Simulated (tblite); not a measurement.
## Run report: C₃H₁₅BN₂Si, geometry relaxation (part 1 of 2)

- system: C₃H₁₅BN₂Si
- method: GFN2-xTB geometry optimisation, gas phase (tblite 0.8.0)

It belongs to a series of runs on one base structure; here: C replaced by Si.

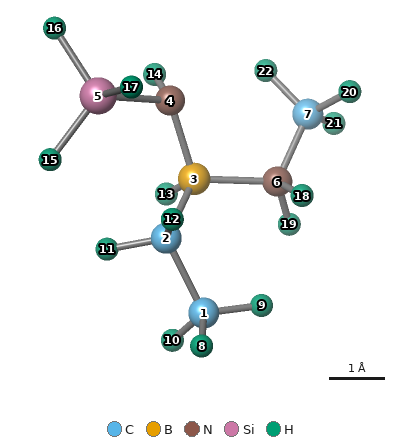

*The structure as given in the input (ball-and-stick view, seen at a tilt; atoms are numbered from 1 in the order of the input).*

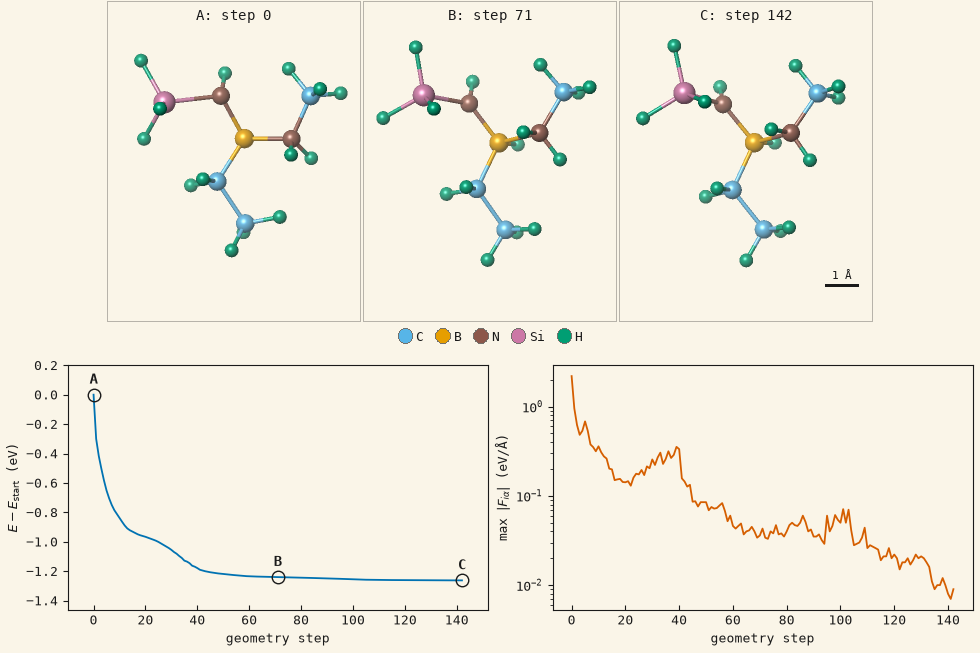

*Frames of the relaxation (ball-and-stick view, seen at a tilt) above the curves, on which the letters mark them (steps are counted from 0).*

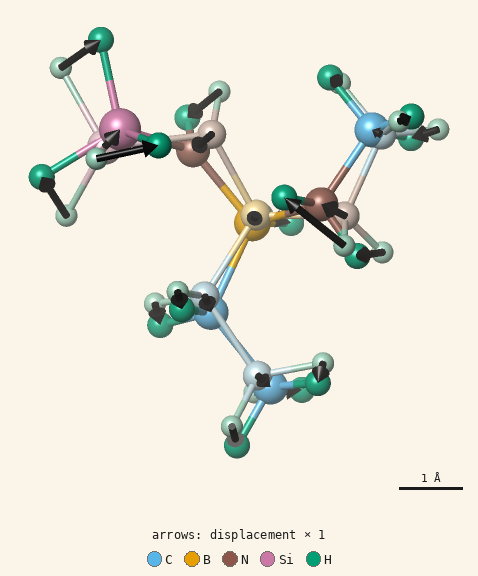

*Start (faint) and end (solid) with the displacements as black arrows, at true length (ball-and-stick view, seen at a tilt). The two geometries are laid on each other by the best rigid fit.*

H18 moves most after the best rigid fit: 1.26 Å. By element the largest moves are H 1.26 Å, N 0.73 Å, Si 0.42 Å, C 0.41 Å, B 0.34 Å. Distances before and after: B3–N6 1.528 → 1.670 Å, N4–Si5 1.762 → 1.703 Å, C2–B3 1.588 → 1.628 Å, N6–H19 1.047 → 1.015 Å. Among the angles that change: B3–N4–Si5 114.3° → 129.3°, C2–B3–N6 113.0° → 104.7°, C2–B3–H13 106.9° → 114.6°. Over 142 geometry steps the energy falls by 1.263 eV. Largest force component: 2.2 eV/Å at the start, 0.009 eV/Å at the end. (Atoms are counted from 1 in the order of the input.)

These pictures come from the run below.

### Input
```
{"job": {"kind": "relax", "xc": "GFN2-xTB", "basis": "xTB"}, "charge": 0, "multiplicity": 1}
C      2.326300    -0.808500    -0.286500
C      1.346200     0.369500    -0.172700
B     -0.057400    -0.091800     0.410000
N     -1.140000     0.984000     0.273500
Si    -0.519500     2.599300    -0.059000
N     -0.545900    -1.413000    -0.183000
C     -1.965200    -1.595500    -0.106000
H      3.114400    -0.584400    -1.034900
H      1.792500    -1.732200    -0.570100
H      2.766300    -0.927000     0.723600
H      1.811800     1.033000     0.601800
H      1.245300     0.891300    -1.122700
H      0.099400    -0.286800     1.588900
H     -1.698500     0.989500     1.146900
H      0.817900     2.823400     0.463500
H     -1.456400     3.600900     0.509300
H     -0.531500     2.803300    -1.529300
H     -0.237400    -1.452500    -1.178100
H     -0.064800    -2.201600     0.309500
H     -2.416000    -1.719900    -1.111300
H     -2.202700    -2.501300     0.511100
H     -2.495200    -0.760400     0.413700
```

The first line tells a small driver script what to run in tblite; the rest is the geometry in Å.

Command:
```bash
OMP_NUM_THREADS=1 python <driver script> task.json out
```

### Log
```
step      E/eV     max force
  0    -622.34172    2.620
  1    -622.64216    1.321
  2    -622.75789    0.710
  3    -622.84460    0.566
  4    -622.92421    0.548
  5    -622.99324    0.687
  6    -623.04644    0.553
  7    -623.09111    0.461
  8    -623.12678    0.438
  9    -623.15330    0.373
 10    -623.17921    0.388
 11    -623.20608    0.347
 12    -623.23115    0.352
 13    -623.25103    0.304
 14    -623.26366    0.216
 15    -623.27267    0.206
 16    -623.28194    0.190
 17    -623.29080    0.184
 18    -623.29757    0.162
 19    -623.30268    0.145
 20    -623.30802    0.159
 21    -623.31436    0.166
 22    -623.32108    0.160
 23    -623.32747    0.176
 24    -623.33432    0.200
 25    -623.34292    0.217
 26    -623.35326    0.216
 27    -623.36393    0.194
 28    -623.37390    0.227
 29    -623.38457    0.223
 30    -623.39696    0.272
 31    -623.41160    0.266
 32    -623.42302    0.306
 33    -623.43847    0.362
 34    -623.45175    0.283
 35    -623.47016    0.277
 36    -623.47664    0.336
 37    -623.48744    0.274
 38    -623.50458    0.292
 39    -623.51118    0.364
 40    -623.52082    0.347
 41    -623.53221    0.168
 42    -623.53724    0.149
 43    -623.54206    0.130
 44    -623.54575    0.148
 45    -623.54915    0.110
 46    -623.55203    0.104
 47    -623.55474    0.090
 48    -623.55704    0.106
 49    -623.55899    0.109
 50    -623.56089    0.110
 51    -623.56290    0.098
 52    -623.56482    0.092
 53    -623.56653    0.087
 54    -623.56808    0.079
 55    -623.56973    0.086
 56    -623.57150    0.087
 57    -623.57320    0.077
 58    -623.57460    0.069
 59    -623.57565    0.062
 60    -623.57650    0.051
 61    -623.57726    0.050
 62    -623.57791    0.059
 63    -623.57841    0.057
 64    -623.57883    0.042
 65    -623.57928    0.055
 66    -623.57980    0.060
 67    -623.58030    0.050
 68    -623.58066    0.042
 69    -623.58092    0.039
 70    -623.58115    0.042
 71    -623.58146    0.048
 72    -623.58182    0.037
 73    -623.58215    0.040
 74    -623.58247    0.046
 75    -623.58284    0.045
 76    -623.58328    0.050
 77    -623.58373    0.043
 78    -623.58414    0.041
 79    -623.58455    0.041
 80    -623.58510    0.051
 81    -623.58585    0.058
 82    -623.58663    0.059
 83    -623.58729    0.055
 84    -623.58785    0.057
 85    -623.58844    0.054
 86    -623.58916    0.061
 87    -623.58992    0.052
 88    -623.59055    0.052
 89    -623.59103    0.050
 90    -623.59149    0.046
 91    -623.59206    0.044
 92    -623.59264    0.044
 93    -623.59310    0.036
 94    -623.59343    0.039
 95    -623.59373    0.062
 96    -623.59411    0.053
 97    -623.59467    0.053
 98    -623.59558    0.061
 99    -623.59627    0.057
100    -623.59704    0.060
101    -623.59771    0.074
102    -623.59838    0.064
103    -623.59922    0.083
104    -623.59961    0.050
105    -623.59991    0.039
106    -623.60019    0.037
107    -623.60059    0.037
108    -623.60090    0.039
109    -623.60115    0.045
110    -623.60132    0.032
111    -623.60150    0.032
112    -623.60171    0.028
113    -623.60190    0.026
114    -623.60201    0.028
115    -623.60210    0.026
116    -623.60222    0.026
117    -623.60237    0.028
118    -623.60254    0.031
119    -623.60269    0.023
120    -623.60282    0.023
121    -623.60293    0.020
122    -623.60303    0.017
123    -623.60313    0.020
124    -623.60321    0.020
125    -623.60330    0.022
126    -623.60339    0.019
127    -623.60349    0.022
128    -623.60360    0.027
129    -623.60371    0.023
130    -623.60382    0.022
131    -623.60391    0.024
132    -623.60400    0.023
133    -623.60407    0.021
134    -623.60411    0.012
135    -623.60412    0.010
136    -623.60414    0.012
137    -623.60417    0.011
138    -623.60419    0.013
139    -623.60422    0.012
140    -623.60425    0.012
141    -623.60427    0.012
142    -623.60429    0.009
```

### Trajectory as extended XYZ (Å, eV, eV/Å), 10 of the 143 frames kept, from step=0 to step=142
```
22
Properties=species:S:1:pos:R:3:forces:R:3 step=0 energy=-622.34172
C     2.3263   -0.8085   -0.2865    0.2810   0.1340   0.0040
C     1.3462    0.3695   -0.1727    1.0410  -0.2040   0.3440
B    -0.0574   -0.0918    0.4100    0.1900   1.6320   2.0410
N    -1.1400    0.9840    0.2735    0.1800   1.3430   0.5620
Si   -0.5195    2.5993   -0.0590   -1.1750  -0.4530  -0.0870
N    -0.5459   -1.4130   -0.1830    0.7990  -1.8720  -1.2860
C    -1.9652   -1.5955   -0.1060   -2.1970  -1.0100   0.5050
H     3.1144   -0.5844   -1.0349   -0.3260  -0.3500   0.5940
H     1.7925   -1.7322   -0.5701    0.6600   0.2640  -0.0060
H     2.7663   -0.9270    0.7236   -0.0370  -0.3290  -0.8060
H     1.8118    1.0330    0.6018   -0.3680  -0.2090  -1.0860
H     1.2453    0.8913   -1.1227    0.2350   0.0410   0.0220
H     0.0994   -0.2868    1.5889   -0.0980  -0.3800   0.2780
H    -1.6985    0.9895    1.1469    0.3270   0.1340  -0.9440
H     0.8179    2.8234    0.4635    0.0350   0.4540   0.0860
H    -1.4564    3.6009    0.5093    0.1500  -0.2580  -0.0190
H    -0.5315    2.8033   -1.5293    0.0450  -0.1310   0.2000
H    -0.2374   -1.4525   -1.1781   -0.2510   0.0800   0.7880
H    -0.0648   -2.2016    0.3095   -0.3800   0.9240  -0.5590
H    -2.4160   -1.7199   -1.1113    0.1410   0.0720   0.6350
H    -2.2027   -2.5013    0.5111    0.0550   0.5380  -0.6300
H    -2.4952   -0.7604    0.4137    0.6910  -0.4200  -0.6350
22
Properties=species:S:1:pos:R:3:forces:R:3 step=16 energy=-623.28194
C     2.4353   -0.8746   -0.2698   -0.0040  -0.0470  -0.0270
C     1.4312    0.2730   -0.1070    0.0840  -0.0960  -0.0840
B     0.0310    0.0021    0.6672    0.0190  -0.1500  -0.1150
N    -0.9133    1.1344    0.4856    0.1290  -0.1040   0.0080
Si   -0.5717    2.7254   -0.0475   -0.1280  -0.0410  -0.0320
N    -0.6259   -1.4001   -0.2014   -0.1170  -0.0360   0.0120
C    -2.0709   -1.6674   -0.1256    0.0310   0.0500  -0.0180
H     3.2452   -0.5828   -0.9449   -0.0730  -0.0140   0.1000
H     1.9662   -1.7630   -0.6955    0.0730  -0.0230   0.0160
H     2.8876   -1.1484    0.6835   -0.1290   0.0030  -0.0250
H     1.9717    1.0816    0.3852   -0.0940   0.0730   0.0240
H     1.1865    0.6394   -1.1090    0.0370   0.0460   0.0100
H     0.0773   -0.4534    1.7674    0.0290   0.0630   0.0830
H    -1.7760    1.0586    1.0004    0.0260  -0.0210   0.1370
H     0.7102    3.2603    0.4101    0.0810   0.0350   0.0270
H    -1.6326    3.5928    0.4805   -0.0630  -0.0220  -0.0200
H    -0.5984    2.7724   -1.5180    0.0130   0.0220  -0.0820
H    -0.3206   -1.2917   -1.1640   -0.0630   0.1360   0.0670
H    -0.0994   -2.1647    0.2070    0.0290   0.0530  -0.0480
H    -2.4972   -1.8125   -1.1210    0.0230  -0.0220   0.1180
H    -2.2828   -2.5525    0.4804    0.0690   0.1470  -0.0840
H    -2.5638   -0.8097    0.3345    0.0300  -0.0510  -0.0660
22
Properties=species:S:1:pos:R:3:forces:R:3 step=32 energy=-623.42302
C     2.4591   -0.9671   -0.2147    0.2130  -0.1580   0.0770
C     1.4657    0.1898   -0.1515    0.1590   0.1080  -0.0230
B     0.1030   -0.0453    0.6962   -0.1360   0.0680  -0.0650
N    -0.8461    1.1154    0.6411    0.0710   0.1500   0.0590
Si   -0.6820    2.6678   -0.0796   -0.0380  -0.0410   0.0630
N    -0.6625   -1.2523   -0.2661    0.1790   0.0300  -0.1960
C    -2.0755   -1.5946   -0.1178   -0.0200   0.0440  -0.0200
H     3.4191   -0.6583   -0.6313   -0.0930   0.0770  -0.1440
H     2.0970   -1.7985   -0.8177   -0.0490  -0.0440  -0.0300
H     2.6787   -1.3389    0.7803   -0.1130  -0.0920   0.1760
H     2.0070    1.0264    0.2822   -0.0130   0.2030   0.1020
H     1.2401    0.4892   -1.1780   -0.0600   0.0970  -0.0650
H     0.2578   -0.5011    1.7849   -0.1170  -0.1050  -0.0430
H    -1.5246    1.1145    1.3952    0.1810  -0.0710  -0.1550
H     0.5066    3.4431    0.3543   -0.1960  -0.0820  -0.0390
H    -1.9297    3.3598    0.3292    0.2210  -0.0410  -0.1200
H    -0.6139    2.6219   -1.5679   -0.0520  -0.1370   0.2690
H    -0.5218   -0.7739   -1.1568   -0.0850  -0.2330   0.1160
H    -0.0640   -2.0782   -0.2378   -0.1460   0.1820  -0.0260
H    -2.4818   -1.9537   -1.0688   -0.0480  -0.0940   0.1580
H    -2.2258   -2.3523    0.6539    0.1130   0.1170  -0.0860
H    -2.6169   -0.6940    0.1690    0.0280   0.0220  -0.0110
```

Timing: the GFN2-xTB geometry optimisation behind this (22 atoms in its input) needed 1.8 s of wall time on one thread of Arm Neoverse N1, with a peak memory of 0.18 GiB. The host was shared with other jobs.
